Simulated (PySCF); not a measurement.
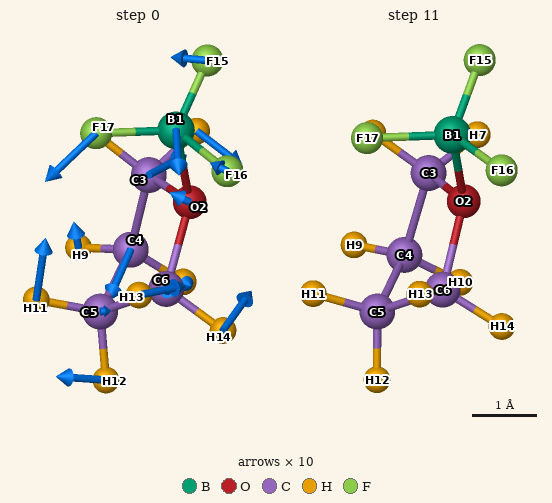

The structure of C4H8BF3O before (left) and after (right) a relaxation, at one scale. The blue arrows give the displacements, 10 times their true length.

A ball-and-stick model, seen from a free direction.

The start comes from GFN2-xTB. Its atoms were then displaced at random by about 0.03 Å.

These are results of PBE0-D3(BJ)/def2-SVP geometry optimisation, gas phase in PySCF 2.14.0, density-fitted response routines, not measurements. 

Question: Summarise the run.

Answer: The atom that moves furthest after the best rigid fit is an F atom (0.11 Å). Largest moves by element: F 0.11 Å, H 0.11 Å, B 0.10 Å, C 0.10 Å, O 0.04 Å. Some distances before and after: B–F 1.471 → 1.355 Å, C–C 1.633 → 1.526 Å, C–H 1.178 → 1.097 Å, B–F 1.275 → 1.354 Å. Bond angles that change, for instance: C–C–H 118.8° → 110.6°, C–C–H 119.6° → 112.0°, C–C–H 107.9° → 115.3°. Over 11 geometry steps the energy falls by 25.3 kcal/mol.

Time and hardware: the PBE0-D3(BJ)/def2-SVP geometry optimisation behind this (17 atoms in its input) took 2.1 min of wall time on one thread of Arm Neoverse V2, with a peak memory of 0.7 GiB. The host was shared with other jobs, which can slow a run.
